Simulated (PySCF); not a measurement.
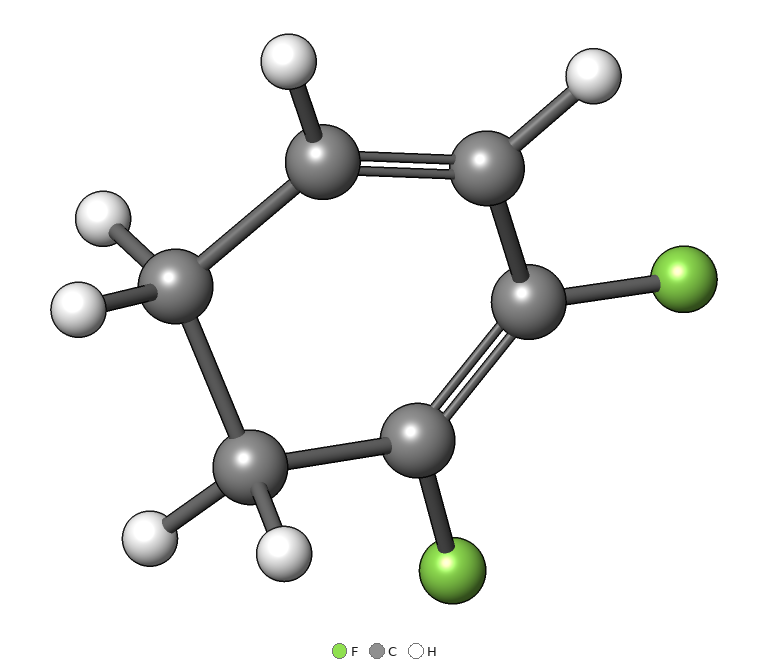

Source: calculation with PySCF.

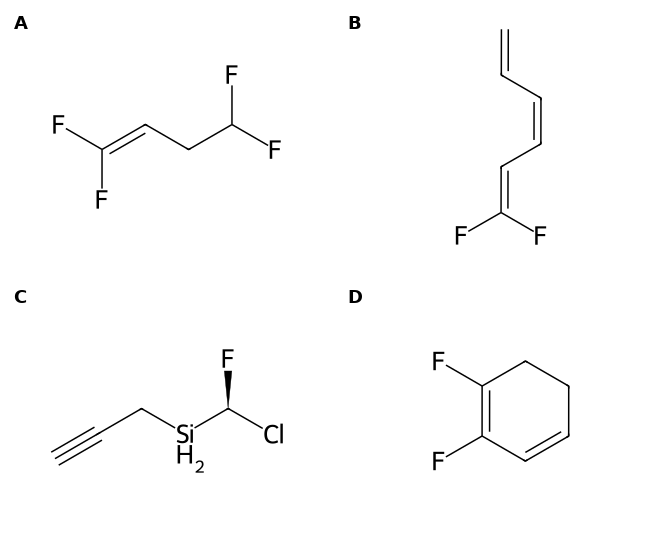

Question: The first picture shows one of the molecules drawn in the second. Which?

Answer: D, `FC1=C(F)CCC=C1`.

Run times: 4 timed runs behind this (inputs of 12 to 14 atoms) took 60 to 81 s of wall time each, on one thread of Arm Neoverse N1. The hosts were shared with other jobs.
